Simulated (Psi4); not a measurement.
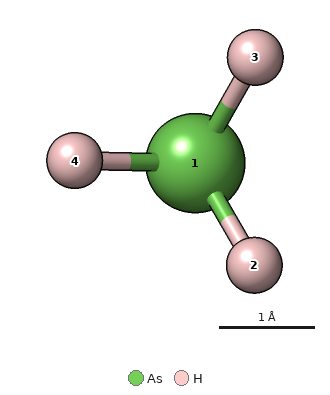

**Figure 1.** The structure (ball-and-stick view, seen on its broad side; atoms are numbered from 1 in the order of the input). Bond lengths as drawn: As–H 1.52 Å.

## Energy and gradient calculation of AsH₃

AsH₃, computed with MP2/aug-cc-pVTZ-DK, RHF, sfX2C (Psi4 1.11).

The run did not end well. The geometry comes from this level: PBE0-D4/def2-TZVP.

Input (job.dat):
```
memory 1600 MB

molecule {
  As    -0.215800     0.487600    -0.346000
  H      0.349900     0.630300     1.059400
  H     -1.068000    -0.705500     0.061100
  H      0.933900    -0.412500    -0.774500
}

set globals {
  reference rhf
  freeze_core true
  mp2_type df
  scf_type df
  cachelevel 1
  e_convergence 0.0001
  damping_percentage 60
  maxiter 50
  relativistic x2c
}

gradient("mp2/aug-cc-pVTZ-DK")
```

Hardware: 1 thread of Intel Xeon @ 2.50GHz (Skylake/Cascade Lake), 16 GiB of memory available, shared host.

Launched with:
```bash
psi4 -i job.dat -o job.out -n 1
```

The program's output:
```
Psi4 1.11 release

Relativistic analytic gradients are not implemented yet, re-routing to finite differences.

         ----------------------------------------------------------
                                   FINDIF
         ----------------------------------------------------------

  Using finite-differences of energies to determine gradients.
    Generating geometries for use with 3-point formula.
    Displacement size will be 5.00e-03.
    Number of atoms is 4.
    Number of symmetric SALCs is 6.
    Translations projected? 1. Rotations projected? 1.
    Number of geometries (including reference) is 13.
 13 displacements needed ...

  //>>>>>>>>>>>>>>>>>>>>>>>>>>>>>>>>>>>//
  //    FiniteDifference Computations  //
  //<<<<<<<<<<<<<<<<<<<<<<<<<<<<<<<<<<<//
```

Outcome:

```json
{"quantity": "outcome", "value": "not converged"}
{"quantity": "wall time", "value": "9.6 s"}
{"quantity": "peak memory", "value": "0.63 GiB"}
```

What went wrong:

Settings chosen away from the usual ones: cachelevel set to 1; e_convergence set to 0.0001; damping_percentage set to 60. The run did not converge: “psi4.driver.p4util.exceptions.SCFConvergenceError: Could not converge SCF” Its last values are not results.
